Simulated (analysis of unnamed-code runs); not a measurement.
# Configuration-coordinate diagram: V_O in Li₂O

An O vacancy (V_O) in Li₂O (Fm3̄m), in a supercell of 48 atoms, LDA. The upper curve is the defect before it captures an electron that waits at the conduction-band edge, the lower one after the capture. Points are runs on the straight line between the two relaxed structures, lines harmonic fits. The two panels have one scale, with a break between them.

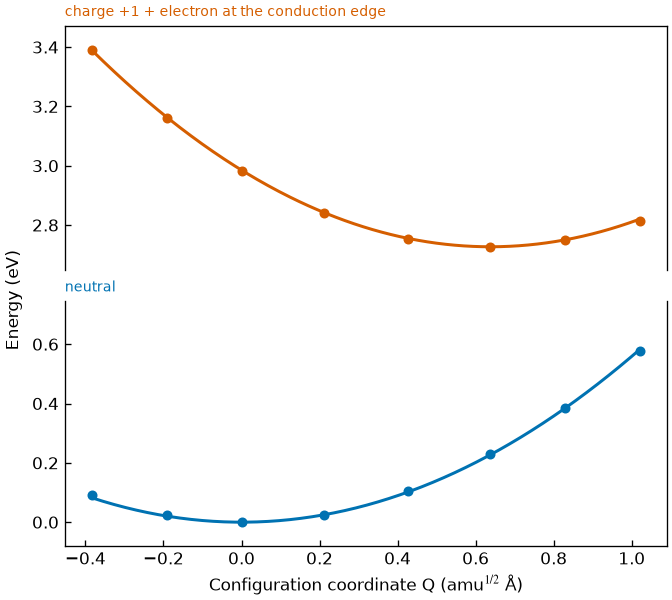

The two minima lie 0.64 amu¹ᐟ² Å apart, and the upper one is 2.73 eV higher. That 2.73 eV is the energy set free when the electron is captured; LDA makes gaps too small as a rule, so the true one is probably larger. The fitted curves don't cross, so no thermal barrier can be read off; the rate hangs on how far the vibrational states of the two overlap. The curvatures amount to vibrations of 68 meV below and 73 meV above; with the relaxation energies of 0.23 and 0.26 eV this gives Huang–Rhys factors of 3.4 and 3.5. The diagram follows a single effective mode.

Values given without a source come from calculations.

Wall times in the study that this comes from, which may hold more runs than are used here, all on 4 threads of AMD EPYC 9R45 (Zen 5), shared host:

| run | level | formula | atoms | charge | k-mesh | cutoff | runs | wall time |
| --- | --- | --- | --- | --- | --- | --- | --- | --- |
| relaxation of atoms | LDA | Li2O | 48 | 0 | 1×1×1 | 420 eV | 2 | 0.48 to 1.8 s each |
| relaxation of atoms | LDA, spin-polarised | Li32O15 | 47 | +1 | 1×1×1 | 420 eV | 1 | 3.9 s |
| relaxation of atoms | LDA | Li32O15 | 47 | 0 | 1×1×1 | 420 eV | 1 | 1.9 s |
| write-host-input (post-processing) | LDA | Li2O | 3 | 0 | – | – | 2 | 0.16 to 0.17 s each |
| SCF | LDA | Li2O | 48 | 0 | 1×1×1 | 420 eV | 2 | 0.69 to 0.78 s each |
| SCF and fields at the nuclei | LDA, spin-polarised | Li32O15 | 47 | +1 | 1×1×1 | 420 eV | 1 | 3.9 s |
| SCF | LDA | Li32O15 | 47 | 0 | 1×1×1 | 420 eV | 2 | 0.62 to 0.8 s each |
| SCF and bands | LDA | Li2O | 3 | 0 | 11×11×11 | 420 eV | 1 | 0.4 s |
| place-levels (post-processing) | LDA | Li32O15 | 47 | 0 | – | – | 1 | 0.11 s |
| SCF, from a saved state | LDA, spin-polarised | Li32O15 | 47 | +1 | 1×1×1 | 420 eV | 8 | 0.61 to 1.5 s each |
| SCF, from a saved state | LDA | Li32O15 | 47 | 0 | 1×1×1 | 420 eV | 8 | 0.58 to 0.81 s each |

Each time is that of one step. Some steps read the files of earlier runs, which need not all be listed here.
